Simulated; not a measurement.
# Nb started on an H site and an H vacancy in rocksalt LiH, 63 atoms, charge +1

How does the host give way around this defect, and what happens to the levels at the gap? The levels of theory are PBEsol and r²SCAN.

Program: an electronic-structure code, PAW, plane waves. These are calculated values, not measurements.

## Step 1: Starting point

63 atoms (30 H, 1 Nb, 32 Li); a = 7.960 Å, b = 7.960 Å, c = 7.960 Å, α = 90.00°, β = 90.00°, γ = 90.00°. All atoms were shaken off their sites by about 0.02 Å along each axis. Defect site 1: (0.250, 0.500, 0.500). Defect site 2: (0.000, 0.250, 0.000).

The runs, in order: (2) PBEsol relaxation at the single k point (¼, ¼, ¼), on 1 × NVIDIA GB300 Max-Q with 8 threads of Arm Neoverse-V2; (3) r²SCAN single point at the single k point (¼, ¼, ¼), on 1 × NVIDIA GB300 Max-Q with 8 threads of Arm Neoverse-V2.

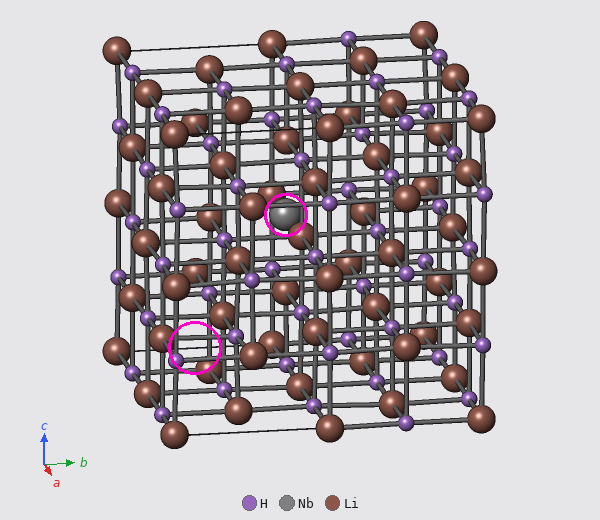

Start, viewed slightly off an axis; hydrogen purple, niobium grey, lithium brown. Rings mark the defect. Atoms on faces are repeated.

## Step 2: PBEsol relaxation in the fixed cell

The input, in.yaml:

```yaml
crystal:
  lattice:
    - [7.959938, 0.000000, 0.000000]
    - [0.000000, 7.959938, 0.000000]
    - [0.000000, 0.000000, 7.959938]
  atoms:
    - { symbol: H, position: [0.249707, 0.999223, 0.998863] }
    - { symbol: H, position: [0.250726, 0.000473, 0.501617] }
    - { symbol: H, position: [0.248941, 0.501999, 0.000514] }
    - { symbol: H, position: [0.748565, 0.002505, 0.999539] }
    - { symbol: H, position: [0.752440, 0.004121, 0.500517] }
    - { symbol: H, position: [0.749801, 0.496273, 0.003245] }
    - { symbol: H, position: [0.748300, 0.502536, 0.499179] }
    - { symbol: H, position: [0.992858, 0.248723, 0.502920] }
    - { symbol: H, position: [0.000841, 0.749825, 0.002928] }
    - { symbol: H, position: [0.001826, 0.750744, 0.500262] }
    - { symbol: H, position: [0.501765, 0.250772, 0.000622] }
    - { symbol: H, position: [0.504133, 0.250498, 0.500642] }
    - { symbol: H, position: [0.495461, 0.749461, 0.998046] }
    - { symbol: H, position: [0.503587, 0.750935, 0.503171] }
    - { symbol: H, position: [0.997248, 0.000609, 0.248266] }
    - { symbol: H, position: [0.002154, 0.004876, 0.751784] }
    - { symbol: H, position: [0.999539, 0.502538, 0.248947] }
    - { symbol: H, position: [0.003844, 0.499297, 0.748573] }
    - { symbol: H, position: [0.502954, 0.001960, 0.252324] }
    - { symbol: H, position: [0.499908, 0.000123, 0.746875] }
    - { symbol: H, position: [0.505757, 0.501979, 0.245010] }
    - { symbol: H, position: [0.493454, 0.504408, 0.750074] }
    - { symbol: H, position: [0.250352, 0.249000, 0.251793] }
    - { symbol: H, position: [0.247051, 0.254855, 0.749291] }
    - { symbol: H, position: [0.250803, 0.751761, 0.250036] }
    - { symbol: H, position: [0.249298, 0.748019, 0.756756] }
    - { symbol: H, position: [0.747013, 0.242446, 0.247270] }
    - { symbol: H, position: [0.752147, 0.247430, 0.748199] }
    - { symbol: H, position: [0.750933, 0.751001, 0.250715] }
    - { symbol: H, position: [0.749736, 0.748727, 0.753151] }
    - { symbol: Nb, position: [0.248866, 0.497915, 0.500618] }
    - { symbol: Li, position: [0.999811, 0.994981, 0.002928] }
    - { symbol: Li, position: [0.002430, 0.000036, 0.495994] }
    - { symbol: Li, position: [0.999731, 0.501418, 0.998257] }
    - { symbol: Li, position: [0.003371, 0.498958, 0.499228] }
    - { symbol: Li, position: [0.498317, 0.002829, 0.999329] }
    - { symbol: Li, position: [0.496986, 0.995584, 0.501376] }
    - { symbol: Li, position: [0.502746, 0.497652, 0.998230] }
    - { symbol: Li, position: [0.501018, 0.503723, 0.499699] }
    - { symbol: Li, position: [0.252002, 0.249361, 0.997853] }
    - { symbol: Li, position: [0.254023, 0.252452, 0.506030] }
    - { symbol: Li, position: [0.251205, 0.751046, 0.000300] }
    - { symbol: Li, position: [0.249144, 0.753942, 0.497202] }
    - { symbol: Li, position: [0.751367, 0.249836, 0.000262] }
    - { symbol: Li, position: [0.746033, 0.252172, 0.499491] }
    - { symbol: Li, position: [0.751869, 0.752883, 0.996004] }
    - { symbol: Li, position: [0.752279, 0.749718, 0.500742] }
    - { symbol: Li, position: [0.247714, 0.999612, 0.249683] }
    - { symbol: Li, position: [0.243666, 0.001030, 0.748449] }
    - { symbol: Li, position: [0.250484, 0.497922, 0.246599] }
    - { symbol: Li, position: [0.249688, 0.501450, 0.747959] }
    - { symbol: Li, position: [0.745455, 0.004489, 0.252168] }
    - { symbol: Li, position: [0.750722, 0.000332, 0.754490] }
    - { symbol: Li, position: [0.748293, 0.504211, 0.249382] }
    - { symbol: Li, position: [0.749160, 0.501480, 0.748285] }
    - { symbol: Li, position: [0.000942, 0.252231, 0.252693] }
    - { symbol: Li, position: [0.999953, 0.250326, 0.749687] }
    - { symbol: Li, position: [0.000264, 0.751117, 0.255508] }
    - { symbol: Li, position: [0.002482, 0.750950, 0.751200] }
    - { symbol: Li, position: [0.496080, 0.247467, 0.246855] }
    - { symbol: Li, position: [0.504364, 0.247521, 0.749204] }
    - { symbol: Li, position: [0.496590, 0.745981, 0.250022] }
    - { symbol: Li, position: [0.494919, 0.748740, 0.750176] }
  symmetry: { detect: false }
kpoints:
  mp_grid: { grid: [1, 1, 1], shift: [0.25, 0.25, 0.25] }
hamiltonian:
  xc: pbesol
total_charge: 1
scf:
  occupations: { method: fermi_dirac, width: 0.01 }
relax:
  f_tol: 0.03
  max_steps: 80
  escape_saddle: false
  adjacent_minimum: "off"
output:
  forces: true
  eigenvalues: true
  populations: true
  charged_corrections: { epsilon: 12.9 }
```

The run is started by

```bash
$ dft run in.yaml --threads 8 --pin off --max-ram 118750MiB --runs-dir r --events-out ev --progress --plain --backend cuda --devices 0,
```

The log of this run was not kept. Its report gave:

| item | value |
| --- | --- |
| plane waves | 9795 |
| k points | 1 |
| bands | 132 |
| electrons | 138 |
| SCF iterations of the last step | 7 |
| free energy (eV) | -11483.5240 |
| E at zero smearing (eV) | -11483.5240 |
| Fermi energy (eV) | 3.713 |
| largest force (eV/Å) | 0.038 on atom 31 |
| monopole term (eV) | 0.199 |

It took 18 s on 1 × NVIDIA GB300 Max-Q with 8 threads of Arm Neoverse-V2, shared host; peak host memory 1.6 GiB.

The walk, one in 2:

| accepted step | energy change (eV) | largest force component (eV/Å) | SCF cycles |
| --- | --- | --- | --- |
| 1 | 0.000 | 3.975 | 27 |
| 3 | -5.682 | 1.067 | 8 |
| 5 | -6.816 | 0.309 | 7 |
| 7 | -7.370 | 0.524 | 6 |
| 9 | -7.472 | 0.313 | 6 |
| 11 | -7.551 | 0.101 | 8 |
| 13 | -7.622 | 0.320 | 6 |
| 15 | -7.834 | 0.334 | 6 |
| 17 | -8.359 | 0.560 | 6 |
| 19 | -9.421 | 0.537 | 6 |
| 21 | -9.970 | 0.368 | 6 |
| 23 | -10.039 | 0.134 | 6 |
| 25 | -10.061 | 0.059 | 7 |
| 26 | -10.063 | 0.027 | 7 |

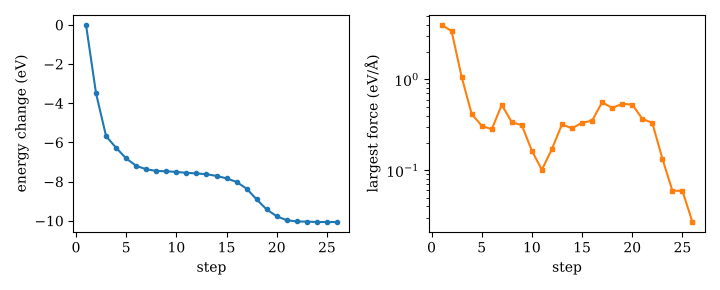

Energy and largest force component along the relaxation.

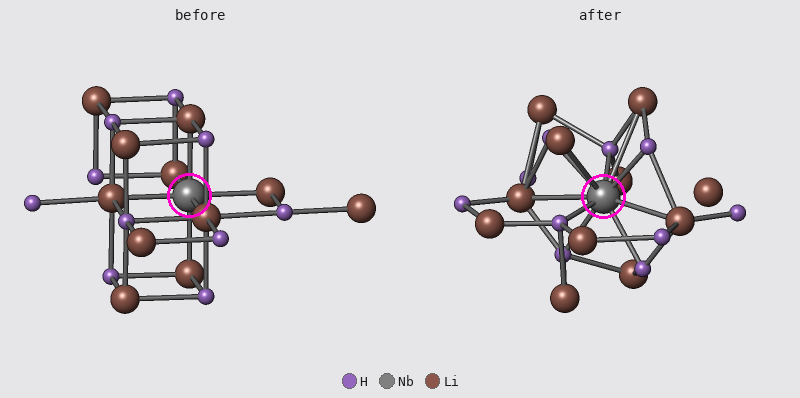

Close-up of the defect before (left) and after (right) the relaxation. The placed atom is ringed.

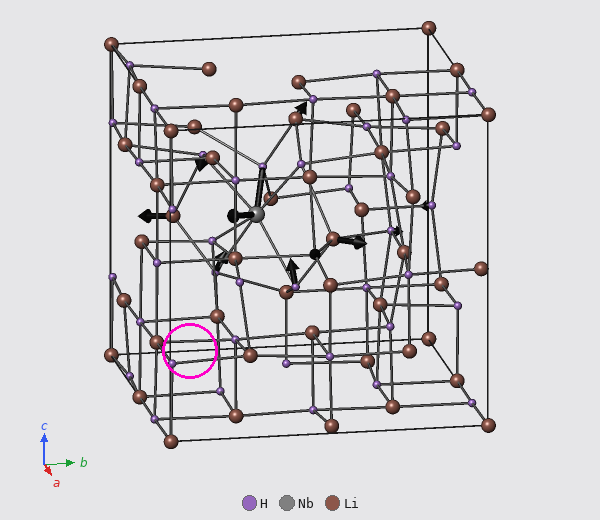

The relaxed cell; black arrows show the larger shifts of the atoms, drawn 1.1 times longer.

Distances from the placed atom Nb31:

| atom | before (Å) | after (Å) | own shift (Å) |
| --- | --- | --- | --- |
| H12 | 2.830 | 1.848 | 0.237 |
| H18 | 2.775 | 1.907 | 1.561 |
| H24 | 2.768 | 1.966 | 0.418 |
| H22 | 2.781 | 1.991 | 0.292 |
| H23 | 2.802 | 2.038 | 0.632 |
| H21 | 2.885 | 2.046 | 0.692 |
| Li41 | 1.955 | 2.376 | 0.969 |
| Li39 | 2.008 | 2.390 | 0.955 |

At the single k point (¼, ¼, ¼) the filled levels end at 3.547 eV and the empty ones begin at 3.880 eV, a spacing of 0.33 eV.

(Continued in part 2 of 2.)
